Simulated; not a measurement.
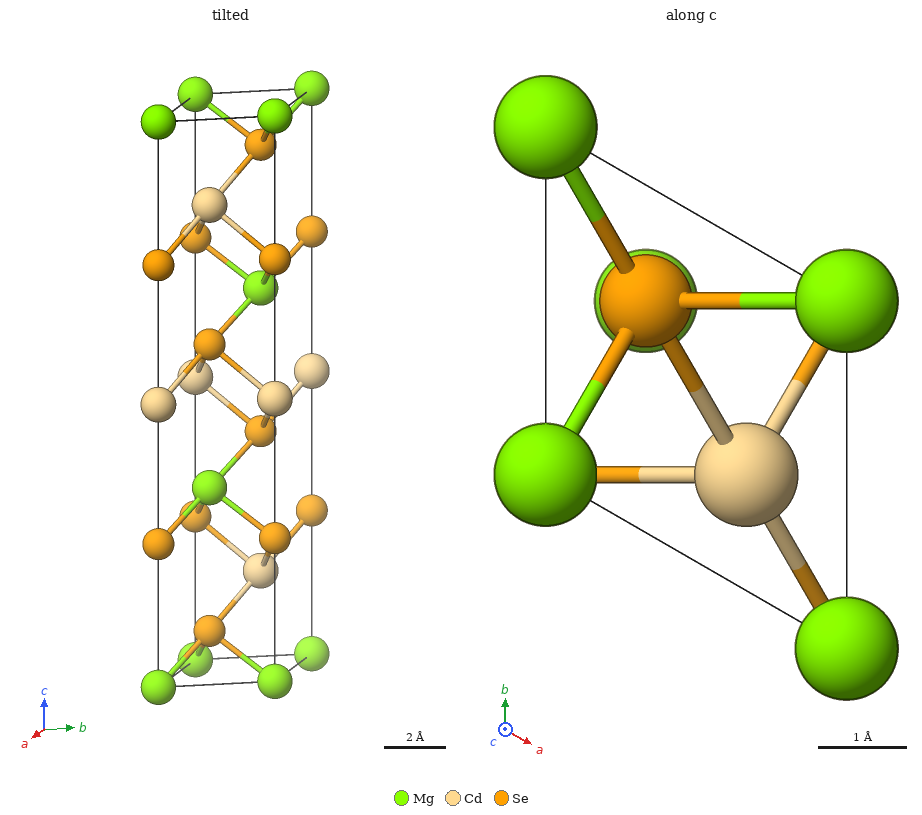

Structure drawing (ball-and-stick), viewed slightly off an axis and along the c axis. Atoms at the boundary of the conventional unit cell (the box) are drawn once for each face, edge or corner they touch.

MgCdSe2, α-NaFeO₂ type, space group R-3m (No. 166), a = 3.951 Å, b = 3.951 Å, c = 19.353 Å, α = 90.00°, β = 90.00°, γ = 120.00°. The model was built from a structure type filled with these elements by a generator (whether the compound takes this form wasn't checked). Earlier steps of the study, as a rule a relaxation of our own, may have changed the cell and positions, so they can lie some per cent off the listed ones. A calculation with the program used it as input.

This one geometry was computed with an electronic-structure code (DFT, plane waves, PAW) at three levels of theory: PBE, r2SCAN and PBE with spin-orbit coupling. It was relaxed beforehand with r2SCAN.

Which level gives the highest pressure at this volume, and what does that say about its equilibrium volume?

Highest: PBE (1.5 GPa) and PBE with spin-orbit coupling (1.5 GPa), which points to the largest equilibrium volume. Lowest, with the smallest volume: r2SCAN (0.0 GPa). Levels within 0.5 GPa of each other can't be told apart.

How does the band gap change with the level of theory?

PBE with spin-orbit coupling: a gap of 0.50 eV, indirect; PBE: a gap of 0.62 eV, indirect; r2SCAN: a gap of 1.16 eV, indirect.

Collect the results in a table.

| level | cutoff (eV) | k-mesh of the run's cell | gap (eV) | pressure (GPa) |
| --- | --- | --- | --- | --- |
| PBE | 420 | 8×8×8 | 0.62 | 1.5 |
| r2SCAN | 500 | 8×8×8 | 1.16 | 0.0 |
| PBE with spin-orbit coupling | 420 | 8×8×8 | 0.50 | 1.5 |

Gaps are taken on the k-mesh, the band path or extra points of each run.

Timing: 3 timed runs behind this (inputs of 4 atoms) needed 3.9 to 27 s of wall time each, on 2 threads of Intel Xeon 6975P-C (Granite Rapids). For example: PBE band structure, 3.9 s; r2SCAN single point, 7 s. Launch command: `dft run input.yaml --threads 2 --pin off --max-ram 2211MiB --backend cpu --events-out ev --progress --plain --runs-dir out`. Each time covers all that its run computed. The hosts were shared, and the program was a development build.
